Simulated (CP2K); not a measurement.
# O 1s spectrum of benzofuran

Benzofuran (C₈H₆O) as a free molecule: its O 1s excitations, computed by linear-response time-dependent DFT in CP2K (PBE with 45 % exact exchange, aug-cc-pVDZ basis) at a relaxed geometry; the core level is corrected by the GW2X method. Each line is drawn as a Gaussian of 0.6 eV full width. The dashed line marks the ionisation threshold.

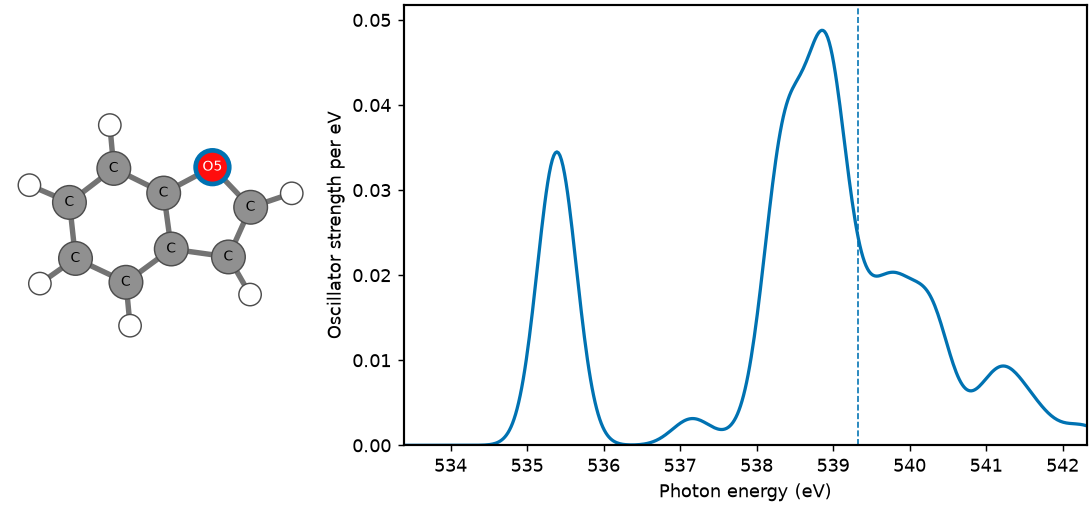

The first maximum lies at 535.4 eV, 3.9 eV below the threshold at 539.3 eV. Vibrations and relativity are left out; lines and thresholds can be off by up to about 3 eV. Above the threshold the continuum is cut into single lines by the finite basis, so their positions mean little.

Cost of the run (CP2K, core-level spectrum, PBEh(45%), all-electron, C8H6O, 15 atoms, basis aug-cc-pVDZ): 52 s of wall time on 2 threads of Arm Neoverse V2, shared host.
